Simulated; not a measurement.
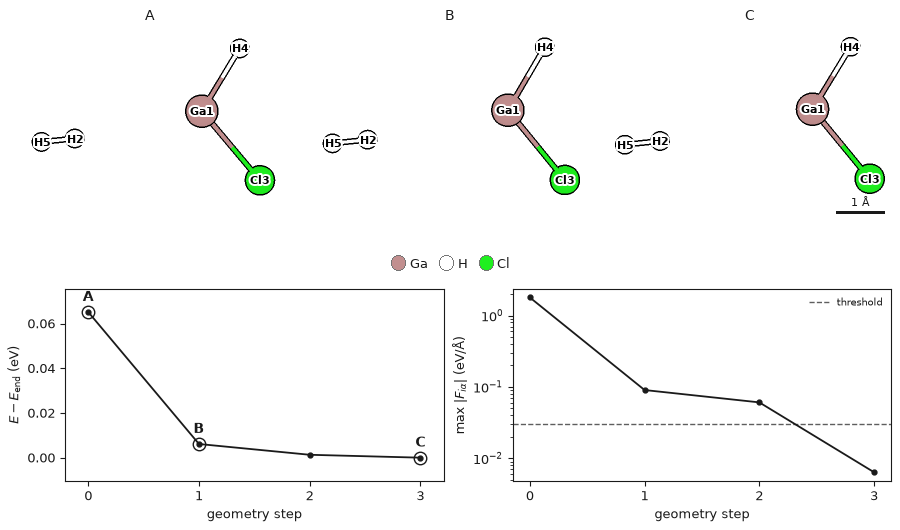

Frames of a relaxation of GaH₃Cl (multiplicity 2), marked on the history of the run. The picture is a ball-and-stick view, seen at a tilt.

The run was meant to prepare an end point of a later path (reaction) calculation, from a guessed geometry; whether the relaxed structure still is that end point isn't judged here.

Level of theory: UKS B3LYP-D4/def2-SVP. (collinear spin; force threshold 0.03 eV/Å; at most 50 steps)

Question: Describe the path.

Answer: After 3 geometry steps the energy has fallen by 0.065 eV. Largest force component: 1.8 eV/Å at the start, 0.0064 eV/Å at the end. H5 moves most after the best rigid fit: 0.36 Å. By element the largest moves are H 0.36 Å, Ga 0.23 Å, Cl 0.21 Å. Near-neighbour distances that change, for instance: H2–H5 0.720 → 0.762 Å, Ga1–Cl3 2.202 → 2.195 Å, Ga1–H4 1.625 → 1.620 Å. Cost: 7.5 s on 1 thread of Intel(R) Xeon(R) 6975P-C (Granite Rapids), with other jobs on the host, peak memory 0.18 GiB. From step 0 to 1: H5 moves most (0.19 Å), energy −0.059 eV. From step 1 to 3: H atoms move most (0.17 Å), energy −0.006 eV.

```
step  E − E(0), eV  largest force component, eV/Å
   0        0.0000                         1.7916
   1       -0.0590                         0.0905
   2       -0.0638                         0.0608
   3       -0.0651                         0.0064
```

Limits of the set-up: the start holds two separate molecules, 2.8 Å apart at their closest, whose relative position is a soft coordinate.
